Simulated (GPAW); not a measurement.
**Property calculation of CH₅CuO**

CH₅CuO, computed with PBE/dzp, RKS, scalar-relativistic datasets (GPAW 26.7.0).

The geometry comes from this level: GFN2-xTB.

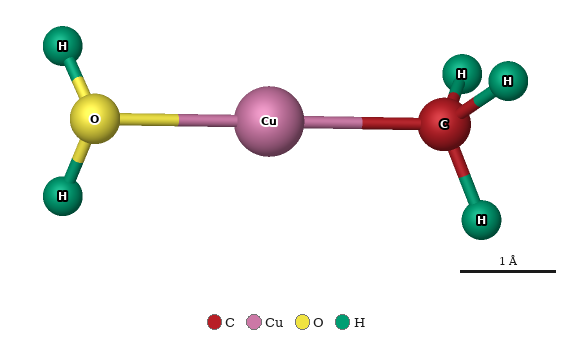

The structure as given in the input (ball-and-stick view, seen at a tilt). Sticks mark near contacts.

## Input file (sp.py)
```python
import numpy as np
from ase import Atoms
from ase.units import Debye
from gpaw import GPAW

# Structure
mol = Atoms(["C", "Cu", "O", "H", "H", "H", "H", "H"],
    positions=[[ -0.731450,   1.309860,  -0.472690],
               [  0.282800,  -0.256510,   0.010690],
               [  1.294540,  -1.814490,   0.485030],
               [ -1.299630,   1.744680,   0.352980],
               [ -1.466260,   1.129400,  -1.260100],
               [ -0.107130,   2.123210,  -0.847670],
               [  1.364750,  -1.712960,   1.448100],
               [  0.662390,  -2.523190,   0.283660]])
mol.center(vacuum=4.5)

# GPAW settings
gpaw_calc = GPAW(mode="lcao",
                 symmetry="off",
                 basis="dzp",
                 occupations={"name": "fermi-dirac", "width": 0.01},
                 xc="PBE",
                 maxiter=100,
                 h=0.22,
                 txt="molecule.txt")
mol.calc = gpaw_calc

energy = mol.get_potential_energy()
print(f"Energy: {energy:.5f} eV")
forces = mol.get_forces()
print("Forces (eV/Ang)")
for symbol, f in zip(mol.symbols, forces):
    print(f'{symbol:2} {f[0]:9.4f} {f[1]:9.4f} {f[2]:9.4f}')
dipole = mol.get_dipole_moment() / Debye
print(f"Dipole: {np.linalg.norm(dipole):.3f} D")
homo, lumo = gpaw_calc.get_homo_lumo()
print(f"HOMO = {homo:.3f} eV")
print(f"LUMO: {lumo:.3f} eV")
print(f"Gap                     {lumo - homo:.3f} eV")
```

Launch command:
```bash
OMP_NUM_THREADS=1 python sp.py
```

## The program's output
```
Energy: -33.63657 eV
Forces (eV/Ang)
C     0.5387   -0.8536    0.2900
Cu   -0.7551    1.2797   -0.4433
O     0.8166    0.4099   -1.0659
H    -0.3317    0.1482    0.8364
H    -0.5048   -0.4095   -0.6327
H     0.7169    0.4787   -0.2978
H    -0.0650   -0.2275    0.9958
H    -0.5529   -0.7823    0.0903
Dipole: 5.213 D
HOMO = -4.394 eV
LUMO: -0.755 eV
Gap                     3.639 eV
```

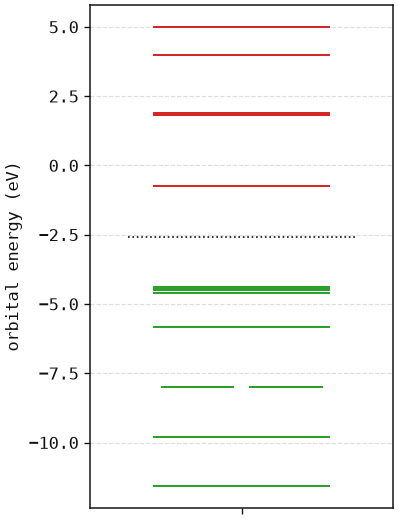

Orbital energies near the frontier; the dotted line parts filled from empty levels, and levels within 0.02 eV of each other stand side by side. Highest filled −4.39 eV, lowest empty −0.75 eV, 3.64 eV apart.

## Results in brief

| quantity | value |
| --- | --- |
| outcome | converged |
| energy relative to the program's reference atoms | −33.6366 eV |
| basis functions | 66 |
| largest force | 1.551 eV/Å |
| HOMO | −4.39 eV |
| LUMO | −0.75 eV |
| dipole moment | 5.21 D |
| hardware | 1 thread of AMD EPYC (Zen 3), 189 GiB of memory available, shared host |
| wall time | 29 s |
| peak memory | 0.46 GiB |

## Remarks

On so coarse a grid the energy depends on the position of the molecule, which gives spurious forces.
